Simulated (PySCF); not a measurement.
# NH (imidogen): levels of theory compared

Wanted: a comparison of 6 runs (UMP2/STO-3G, UMP2/def2-SVP, UMP2/def2-TZVP, UMP2/def2-TZVPP, UMP2/def2-QZVP, UMP2/def2-QZVPP) of NH (imidogen). Input form: a Python script.

The results are computed with PySCF 2.14.0.

### 1 The structure to begin with

The species is NH (2 atoms), meant as a triplet with charge 0. As SMILES, `[NH]`. Geometry: the measured bond length.

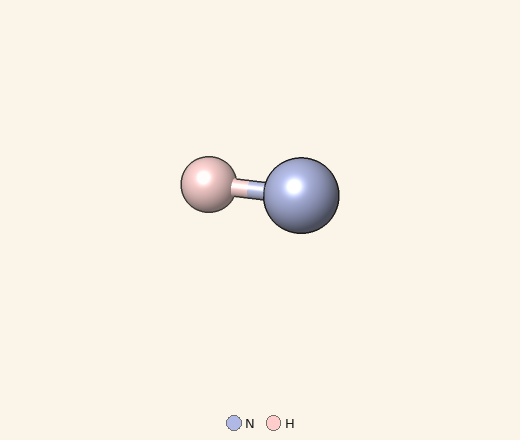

The structure, seen from a chosen angle (nitrogen light blue, hydrogen pink).

### 2 A single-point energy at UMP2/STO-3G (run 1)

mol.xyz

```xyz
2

N      0.000000     0.000000     0.000000
H      0.000000     0.000000     1.036210
```

input.py

```python
from pyscf import gto, mp

mol = gto.M(
    atom='mol.xyz',
    basis='sto-3g',
    spin=2,
    verbose=3,
    max_memory=1860,
)

calc0 = mol.UHF()
calc0.conv_tol = 1e-10
calc0.kernel()
if not calc0.converged:
    calc0 = calc0.newton().run(calc0.mo_coeff, calc0.mo_occ)

pt = mp.MP2(calc0, frozen=1).run()
energy = pt.e_tot
print('E(%s) = %.9f' % ('MP2', energy))
```

Started as:

```
$ OMP_NUM_THREADS=1 python input.py
```

Standard output:

```text
converged SCF energy = -54.2618965372488  <S^2> = 2.0118021  2S+1 = 3.0078578
E(UMP2) = -54.2759087220636  E_corr = -0.0140121848148374
E(SCS-UMP2) = -54.2787111590266  E_corr = -0.0168146217778049
E(MP2) = -54.275908722
```

Wall time 0.5 s (1 thread of Arm Neoverse V2, shared host); peak memory 0.14 GiB.

### 3 A single-point energy at UMP2/def2-SVP (run 2)

job.py

```python
# imidogen
from pyscf import gto, scf, mp

molecule = gto.Mole()
molecule.atom = [
    ('N', (0.000000, 0.000000, 0.000000)),
    ('H', (0.000000, 0.000000, 1.036210)),
]
molecule.basis = 'def2-svp'
molecule.charge = 0
molecule.max_memory = 1860
molecule.spin = 2
molecule.verbose = 3
molecule.build()

hf = scf.UHF(molecule)
hf.conv_tol = 1e-10
hf.kernel()
if not hf.converged:
    hf = hf.newton().run(hf.mo_coeff, hf.mo_occ)

pt = mp.MP2(hf, frozen=1).run()
energy = pt.e_tot
print('E = %.10f Eh' % energy)
```

Started as:

```
$ OMP_NUM_THREADS=1 python job.py
```

Standard output:

```text
WARN: HOMO -0.196892377265001 >= LUMO -0.196892377265005

converged SCF energy = -54.9145630247282  <S^2> = 2.0145498  2S+1 = 3.0096842
E(UMP2) = -55.0179529622646  E_corr = -0.103389937536418
E(SCS-UMP2) = -55.017213222799  E_corr = -0.102650198070874
E = -55.0179529623 Eh
```

Wall time 0.52 s (1 thread of Arm Neoverse V2, shared host); peak memory 0.14 GiB.

Runs 3 to 5 aren't shown in full; the table further down has their settings and results.

### 4 A single-point energy at UMP2/def2-QZVPP (run 6)

geometry.xyz

```xyz
2
HN
N      0.000000     0.000000     0.000000
H      0.000000     0.000000     1.036210
```

input.py

```python
# imidogen
from pyscf import gto, scf, mp

mol = gto.M(
    atom='geometry.xyz',
    charge=0,
    max_memory=1860,
    basis='def2-qzvpp',
    verbose=4,
    spin=2,
)

calc0 = scf.UHF(mol)
calc0.conv_tol = 1e-10
calc0.kernel()
if not calc0.converged:
    calc0 = calc0.newton().run(calc0.mo_coeff, calc0.mo_occ)

pt = mp.MP2(calc0, frozen=1).run()
e_tot = pt.e_tot
print('Final energy', e_tot)
```

Started as:

```
$ OMP_NUM_THREADS=1 python input.py
```

Standard output:

```text
PySCF version 2.14.0

[INPUT] num. atoms = 2
[INPUT] num. electrons = 8
[INPUT] charge = 0
[INPUT] spin (= nelec alpha-beta = 2S) = 2
[INPUT] symmetry False subgroup None
[INPUT] Mole.unit = angstrom
[INPUT] Symbol           X                Y                Z      unit          X                Y                Z       unit  Magmom
[INPUT]  1 N      0.000000000000   0.000000000000   0.000000000000 AA    0.000000000000   0.000000000000   0.000000000000 Bohr   0.0
[INPUT]  2 H      0.000000000000   0.000000000000   1.036210000000 AA    0.000000000000   0.000000000000   1.958153107536 Bohr   0.0

nuclear repulsion = 3.57479707437682
number of shells = 27
number of NR pGTOs = 110
number of NR cGTOs = 87
basis = def2-qzvpp
ecp = {}

[... 20 lines left out ...]
WARN: HOMO -0.201482001219177 >= LUMO -0.201482001219191
[... 46 lines left out ...]
converged SCF energy = -54.9859897059596  <S^2> = 2.0164643  2S+1 = 3.0109562
[... 1 line left out ...]
******** <class 'pyscf.mp.ump2.UMP2'> ********
nocc = (np.int64(4), np.int64(2)), nmo = (86, 86)
frozen orbitals 1
E(UMP2) = -55.1331911820311  E_corr = -0.147201476071503
E(SCS-UMP2) = -55.1330486029449  E_corr = -0.14705889698534
E_corr(same-spin) = -0.0341340857313038
E_corr(oppo-spin) = -0.113067390340199
Final energy -55.133191182031055
```

Wall time 1.9 s (1 thread of Arm Neoverse V2, shared host); peak memory 0.21 GiB.

### 5 The series

```csv
run,level,energy (Eh),dipole moment (D) of the reference,HOMO energy (eV),LUMO energy (eV),wall time
1,UMP2/STO-3G,-54.275909,1.32,-11.26,9.30,0.5 s
2,UMP2/def2-SVP,-55.017953,1.73,-13.55,4.27,0.52 s
3,UMP2/def2-TZVP,-55.115832,1.69,-13.80,3.28,0.56 s
4,UMP2/def2-TZVPP,-55.119542,1.67,-13.79,3.28,0.66 s
5,UMP2/def2-QZVP,-55.133191,1.65,-13.83,2.82,1.9 s
6,UMP2/def2-QZVPP,-55.133191,1.65,-13.83,2.82,1.9 s
```

### 6 What came out

```
                                                         quantity         value
                                              run 6: total energy  -55.13319 Eh
                      run 6: dipole moment (Hartree–Fock density)        1.65 D
run 6: HOMO energy (Hartree–Fock orbitals) (highest over α and β)     -13.83 eV
 run 6: LUMO energy (Hartree–Fock orbitals) (lowest over α and β)       2.82 eV
                run 6: correlation energy (1 core orbital frozen)    -147.2 mEh
                         run 6: ⟨S²⟩ of the reference determinant         2.016
```

What this shows: In run 1 the basis is minimal, so the values are rough. All runs together took 6 s, the longest 1.9 s.
